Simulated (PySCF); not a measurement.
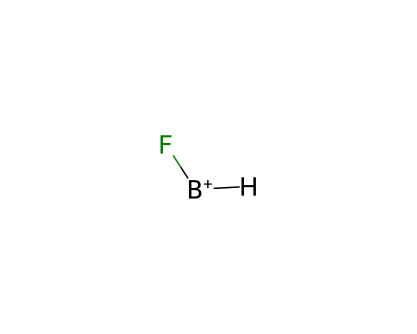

Structural formula above. State: charge +1, singlet. The computed structure is the end point of a PBE0-D3(BJ)/def2-SVP optimisation. No frequency run is at hand to confirm it as a minimum.

Describe the 3D structure.

The species is BFH⁺. Its SMILES string is `[BH+]F`. Among its groups: B–H bond. This geometry has C∞v symmetry. All atoms lie on one line. Coordination: 1 B linear.

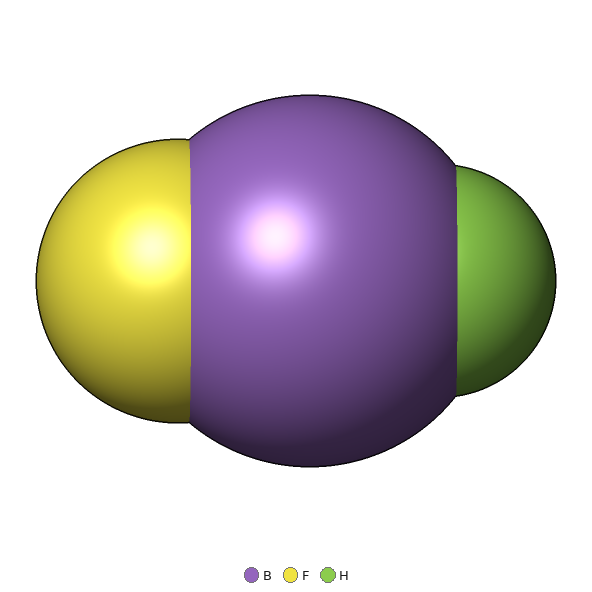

Time and hardware: the PBE0-D3(BJ)/def2-SVP geometry optimisation behind this (3 atoms in its input) took 1.2 s of wall time on one thread (processor not recorded).
